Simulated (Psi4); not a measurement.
# Single-point calculation, with input and output: C2H5AlBN

System: C2H5AlBN.
Method: HF/aug-cc-pVDZ, RHF (Psi4 1.11).

The geometry comes from this level: PBE0-D4/def2-TZVP.

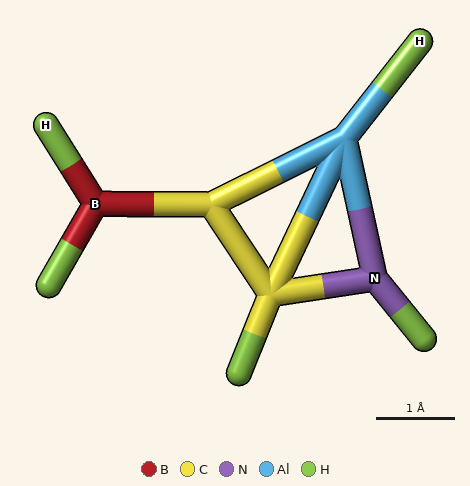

*The structure (stick view, seen on its broad side). Sticks mark near contacts.*

## Summary

```csv
quantity,value
outcome,converged
total energy,−399.683674 hartree
basis functions,164
HOMO,−8.39 eV
LUMO,0.66 eV
dipole moment,3.63 D
hardware,"1 thread of AMD EPYC (Zen 5), 16 GiB of memory available, shared host"
wall time,3.3 s
peak memory,0.38 GiB
```

## Input (c2h5albn.in)
```
memory 1600 mb

molecule mol {
  0 1
  B     -1.253000     0.576700    -1.418700
  C     -0.143800     0.242800    -0.478800
  C     -0.315000    -0.471300     0.702300
  N      0.820900    -0.673500     1.422800
  Al     1.688500     0.264900     0.080500
  H     -2.375700     0.217000    -1.161700
  H     -1.076200     1.195400    -2.432600
  H     -1.273000    -0.859200     1.061700
  H      0.792000    -1.179400     2.289700
  H      3.218400     0.635500    -0.062200
  units angstrom
  symmetry c1
}

set globals {
  basis aug-cc-pVDZ
  reference rhf
  scf_type df
  guess sadno
}

e_tot = energy("hf")
```

Run as:
```bash
psi4 c2h5albn.in c2h5albn.out -n 1
```

## Output
```
Psi4 1.11 release

   => Loading Basis Set <=

    Name: AUG-CC-PVDZ
    Role: ORBITAL
    Keyword: BASIS

         ---------------------------------------------------------
                                   SCF
                              RHF Reference
                        1 Threads,   1525 MiB Core
         ---------------------------------------------------------

  ==> Geometry <==

    Molecular point group: c1
    Full point group: C1

    Geometry (in Angstrom), charge = 0, multiplicity = 1:

       Center              X                  Y                   Z               Mass
    ------------   -----------------  -----------------  -----------------  -----------------
         B           -1.710012340400     0.560252655333    -1.527929497990    11.009305360000
         C           -0.600812340400     0.226352655333    -0.588029497990    12.000000000000
         C           -0.772012340400    -0.487747344667     0.593070502010    12.000000000000
         N            0.363887659600    -0.689947344667     1.313570502010    14.003074004430
         AL           1.231487659600     0.248452655333    -0.028729497990    26.981538530000
         H           -2.832712340400     0.200552655333    -1.270929497990     1.007825032230
         H           -1.533212340400     1.178952655333    -2.541829497990     1.007825032230
         H           -1.730012340400    -0.875647344667     0.952470502010     1.007825032230
         H            0.334987659600    -1.195847344667     2.180470502010     1.007825032230
         H            2.761387659600     0.619052655333    -0.171429497990     1.007825032230

  Running in c1 symmetry.

  Rotational constants: A =      0.27148  B =      0.12300  C =      0.08465 [cm^-1]
  Rotational constants: A =   8138.66958  B =   3687.45030  C =   2537.68268 [MHz]
  Nuclear repulsion =  179.735632981371566

  Charge       = 0
  Multiplicity = 1
  Electrons    = 42
  Nalpha       = 21
  Nbeta        = 21

  ==> Algorithm <==

  SCF Algorithm Type is DF.
  DIIS enabled.
  MOM disabled.
  Fractional occupation disabled.
  Guess Type is SADNO.
  Energy threshold   = 1.00e-06
  Density threshold  = 1.00e-06
  Integral threshold = 1.00e-12

  ==> Primary Basis <==

  Basis Set: AUG-CC-PVDZ
    Blend: AUG-CC-PVDZ
    Number of shells: 72
    Number of basis functions: 164
    Number of Cartesian functions: 174
    Spherical Harmonics?: true
    Max angular momentum: 2

   => Loading Basis Set <=

    Name: (AUG-CC-PVDZ AUX)
    Role: JKFIT
    Keyword: DF_BASIS_SCF

  ==> Integral Setup <==

  DFHelper Memory: AOs need 0.134 GiB; user supplied 1.118 GiB.
  SCF_SUBTYPE=INCORE selected. In-core MEM_DF algorithm will be used.
  Using in-core AOs.

  ==> MemDFJK: Density-Fitted J/K Matrices <==

    J tasked:                   Yes
    K tasked:                   Yes
    wK tasked:                   No
    Memory [MiB]:              1144
    Algorithm:                 Core
    Schwarz Cutoff:           1E-12
    Mask sparsity (%):       0.3272
    Fitting Condition:        1E-10

   => Auxiliary Basis Set <=

  Basis Set: (AUG-CC-PVDZ AUX)
    Blend: AUG-CC-PVDZ-JKFIT
    Number of shells: 212
    Number of basis functions: 632
    Number of Cartesian functions: 729
    Spherical Harmonics?: true
    Max angular momentum: 3

  Minimum eigenvalue in the overlap matrix is 1.8390331713E-05.
  Reciprocal condition number of the overlap matrix is 1.5659707757E-06.
    Using symmetric orthogonalization.

  ==> Pre-Iterations <==

   -------------------------------------------------------
    Irrep   Nso     Nmo     Nalpha   Nbeta   Ndocc  Nsocc
   -------------------------------------------------------
     A        164     164      21      21      21       0
   -------------------------------------------------------
    Total     164     164      21      21      21       0
   -------------------------------------------------------

  ==> Iterations <==

                           Total Energy        Delta E     RMS |[F,P]|

   @DF-RHF iter   1:  -398.26240203686558   -3.98262e+02   9.80083e-03 DIIS/ADIIS
   @DF-RHF iter   2:  -399.47780495321661   -1.21540e+00   3.63573e-03 DIIS/ADIIS
   @DF-RHF iter   3:  -399.65630868367521   -1.78504e-01   1.27443e-03 DIIS/ADIIS
   @DF-RHF iter   4:  -399.68246179887217   -2.61531e-02   1.89232e-04 DIIS/ADIIS
   @DF-RHF iter   5:  -399.68350605339964   -1.04425e-03   6.92592e-05 DIIS
   @DF-RHF iter   6:  -399.68364395493626   -1.37902e-04   2.88518e-05 DIIS
   @DF-RHF iter   7:  -399.68366774689758   -2.37920e-05   1.02793e-05 DIIS
   @DF-RHF iter   8:  -399.68367355882191   -5.81192e-06   3.40260e-06 DIIS
   @DF-RHF iter   9:  -399.68367404670676   -4.87885e-07   1.04123e-06 DIIS
   @DF-RHF iter  10:  -399.68367410149636   -5.47896e-08   4.61447e-07 DIIS
  Energy and wave function converged.

  ==> Post-Iterations <==

    Orbital Energies [Eh]
    ---------------------

    Doubly Occupied:

       1A    -58.496235     2A    -15.565652     3A    -11.317940
       4A    -11.166284     5A     -7.560785     6A     -4.910004
       7A     -3.224363     8A     -3.223817     9A     -3.221526
      10A     -1.227819    11A     -0.973348    12A     -0.766691
      13A     -0.741747    14A     -0.628025    15A     -0.548145
      16A     -0.517427    17A     -0.511870    18A     -0.474773
      19A     -0.454722    20A     -0.373568    21A     -0.308411

    Virtual:

      22A      0.024140    23A      0.025001    24A      0.028858
      25A      0.037159    26A      0.055404    27A      0.060165
      28A      0.060864    29A      0.066287    30A      0.070714
      31A      0.082590    32A      0.102043    33A      0.106023
      34A      0.112380    35A      0.115256    36A      0.121395
      37A      0.133217    38A      0.134266    39A      0.145124
      40A      0.149370    41A      0.177584    42A      0.177716
      43A      0.182095    44A      0.188358    45A      0.196019
      46A      0.202483    47A      0.214564    48A      0.217934
      49A      0.226783    50A      0.239418    51A      0.257957
      52A      0.268502    53A      0.284474    54A      0.287956
      55A      0.292901    56A      0.320273    57A      0.325642
      58A      0.328755    59A      0.350403    60A      0.356243
      61A      0.383184    62A      0.390311    63A      0.393788
      64A      0.399315    65A      0.419936    66A      0.434194
      67A      0.444549    68A      0.461655    69A      0.471195
      70A      0.475410    71A      0.489973    72A      0.506034
      73A      0.513240    74A      0.517289    75A      0.540789
      76A      0.548085    77A      0.548905    78A      0.561616
      79A      0.573760    80A      0.576673    81A      0.591580
      82A      0.601515    83A      0.611309    84A      0.613315
      85A      0.620607    86A      0.627080    87A      0.641142
      88A      0.668581    89A      0.679473    90A      0.692633
      91A      0.708383    92A      0.713500    93A      0.741514
      94A      0.751874    95A      0.785109    96A      0.821520
      97A      0.824212    98A      0.831842    99A      0.857372
     100A      0.883676   101A      0.888570   102A      0.891861
     103A      0.916079   104A      0.974086   105A      0.999943
     106A      1.001821   107A      1.004160   108A      1.026556
     109A      1.026644   110A      1.087653   111A      1.150705
     112A      1.158449   113A      1.179133   114A      1.242779
     115A      1.248168   116A      1.300147   117A      1.331391
     118A      1.355532   119A      1.373019   120A      1.379309
     121A      1.449173   122A      1.515512   123A      1.554644
     124A      1.557218   125A      1.594840   126A      1.618296
     127A      1.700529   128A      1.704424   129A      1.736170
     130A      1.778243   131A      1.839511   132A      1.882347
     133A      1.885802   134A      1.932133   135A      1.949897
     136A      1.989588   137A      2.047431   138A      2.069521
     139A      2.090529   140A      2.118079   141A      2.138353
     142A      2.164178   143A      2.212015   144A      2.220631
     145A      2.224453   146A      2.356111   147A      2.369967
     148A      2.438832   149A      2.487982   150A      2.494052
     151A      2.528801   152A      2.609791   153A      2.636858
     154A      2.718429   155A      2.722185   156A      2.758280
     157A      2.849096   158A      2.926662   159A      3.008709
     160A      3.029313   161A      3.080164   162A      3.198851
     163A      3.402153   164A      3.842537

    Final Occupation by Irrep:
              A
    DOCC [    21 ]
    NA   [    21 ]
    NB   [    21 ]

  @DF-RHF Final Energy:  -399.68367410149636

   => Energetics <=

    Nuclear Repulsion Energy =            179.7356329813715661
    One-Electron Energy =                -906.4123629817602250
    Two-Electron Energy =                 326.9930558988923508
    Total Energy =                       -399.6836741014963650

Computation Completed

Properties will be evaluated at   0.000000,   0.000000,   0.000000 [a0]

Properties computed using the SCF density matrix

 Multipole Moments:

 ------------------------------------------------------------------------------------
     Multipole            Electronic (a.u.)      Nuclear  (a.u.)        Total (a.u.)
 ------------------------------------------------------------------------------------

 L = 1.  Multiply by 2.5417464519 to convert [e a0] to [Debye]
 Dipole X            :          3.1368872           -2.3243977            0.8124895
 Dipole Y            :          0.3618133           -0.8310798           -0.4692664
 Dipole Z            :          0.3957699            0.6819286            1.0776985
 Magnitude           :                                                    1.4289102

 ------------------------------------------------------------------------------------

	total time  =          2 seconds =       0.03 minutes

    Psi4 run time: 0:00:02.23
```

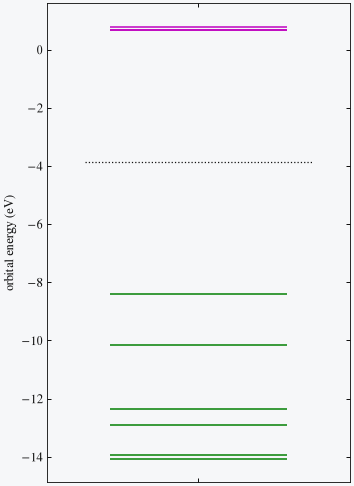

*Orbital energies near the frontier; the dotted line parts filled from empty levels, and levels within 0.02 eV of each other stand side by side.*

Highest filled −8.39 eV, lowest empty 0.66 eV, 9.05 eV apart.
